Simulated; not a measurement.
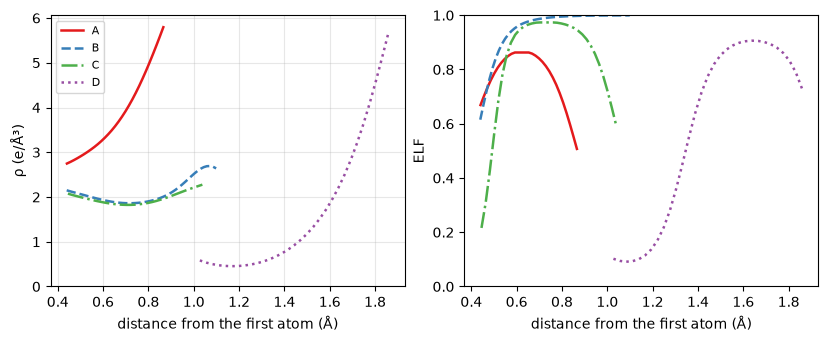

Figure 1: C2H5AuO. Electron density and ELF along straight lines between neighbouring atoms. The curves leave out the atomic cores.

Geometry: PBE0-D3(BJ)/def2-SVP; core potentials replace the inner electrons of Au.

Level of theory: isolated molecule in a Gaussian basis; Kohn-Sham density functional theory, functional PBE0.

```xyz
9

C    -0.8790   -0.5184    0.9935
C     0.5743   -0.2969    0.7990
Au    0.0526    1.5991   -1.6258
O     1.0748    0.4047   -0.0578
H    -1.0919   -1.5979    0.9219
H     1.2595   -0.8220    1.5026
H    -1.1562   -0.2149    2.0167
H    -0.6514    2.4381   -2.7263
H    -1.4703    0.0394    0.2541
```

Question: Which curve belongs to which contact (Au–O, C–C, C–H and C–O)? The first atom named is at distance zero.

Answer: Curve A: C–O (1.22 Å): ρ at the midpoint is about 3.3 e/Å³; the ELF peaks at about 0.85 between the atoms (a multiple bond). Curve B: C–H (1.10 Å): ρ at the midpoint is about 2 e/Å³; the ELF climbs to about 1 towards the hydrogen, as it does in any bond to H (an ordinary covalent bond to hydrogen). Curve C: C–C (1.48 Å): ρ at the midpoint is about 1.8 e/Å³; the ELF peaks at about 1 between the atoms, as expected for a shared electron pair. Curve D: Au–O (2.22 Å): ρ at the midpoint is about 0.47 e/Å³; the ELF peaks at about 0.90 in the valence shell of O, 0.6 Å from its nucleus, and drops to about 0.10 between the two atoms.

Time and hardware: the run behind this (9 atoms in its input) took 11 s on 2 threads of Intel Xeon at 2.5 GHz (Skylake/Cascade Lake). Command: `dft run input.yaml --threads 2 --pin off --max-ram 4350MiB --events-out events.jsonl --progress --plain --runs-dir runs`. The host was shared, and the program was a development build.
